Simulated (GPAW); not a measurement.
# Eigenchannels: BN in line between two Sn chains

The transmission of BN in line between two Sn chains is taken apart here into eigenchannels, independent ways through the junction (PBE in GPAW, DZP basis). They are numbered by size at each energy, so that one number can stand for different waves at different energies. The atoms stand where they were built, without relaxation. Spin–orbit coupling is left out. Both spins are treated alike.

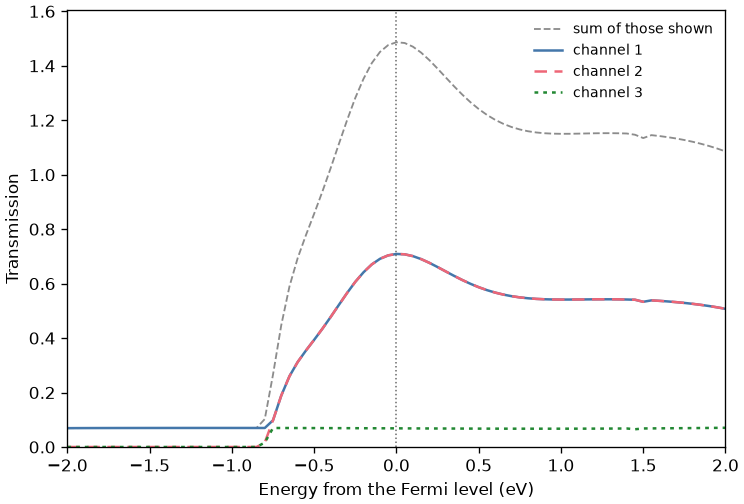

At the Fermi level channel 1, channel 2 and channel 3 pass 0.71, 0.71 and 0.07 of an electron wave for each spin. In this window channel 2 passes more than a tenth only from −0.70 eV on. The leads are straight, evenly spaced chains, which a free chain of such atoms needn't be.

Values given without a source come from calculations.

The run (GPAW, transmission, PBE, LCAO, Sn10BN, 12 atoms, k-mesh 1×1×3, basis dzp, transverse mesh 1×1) took 2.1 min on 2 threads of Intel Xeon Platinum 8259CL at 2.50GHz (Skylake/Cascade Lake), shared host.
